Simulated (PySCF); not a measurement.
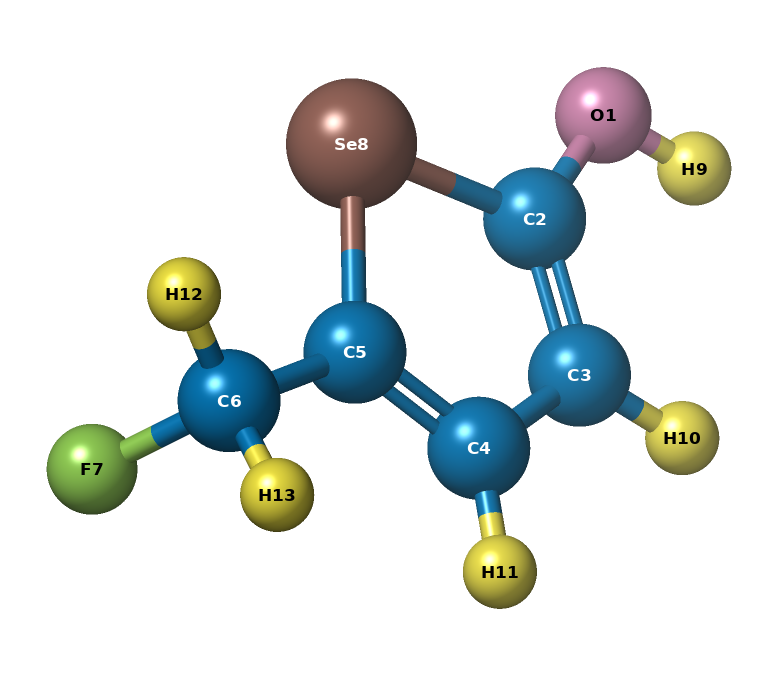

Computed geometry: GFN2-xTB optimisation. No frequency run is at hand to confirm it as a minimum. Method: B3LYP/pcJ-1 (pcSseg-1 on Se) indirect spin-spin coupling, non-relativistic, gas phase (PySCF 2.14.0). Isotopes: 13C, 19F, 1H, 17O.

Give the spin–spin coupling constants of these pairs, with the number of bonds between them: C6/F7, C5/F7, F7/H12, F7/H13, C4/F7.

| pair | bonds apart | J (Hz) |
| --- | --- | --- |
| C6, F7 | 1 | −225.1 |
| C5, F7 | 2 | 17.1 |
| F7, H12 | 2 | 56.5 |
| F7, H13 | 2 | 56.3 |
| C4, F7 | 3 | 6.0 |

Density functionals are unreliable for couplings to fluorine, so those rows may be far off.

The geometry is semi-empirical. Around Se such bond lengths and angles can be off by a tenth of an ångström or more and by several degrees, and values that hang on the shape move with them.

Run time: the PySCF run behind this (13 atoms in its input) took 2.2 min (wall time) on one thread of Arm Neoverse N1, with a peak memory of 1.1 GiB. The host was shared, so the time is rough.
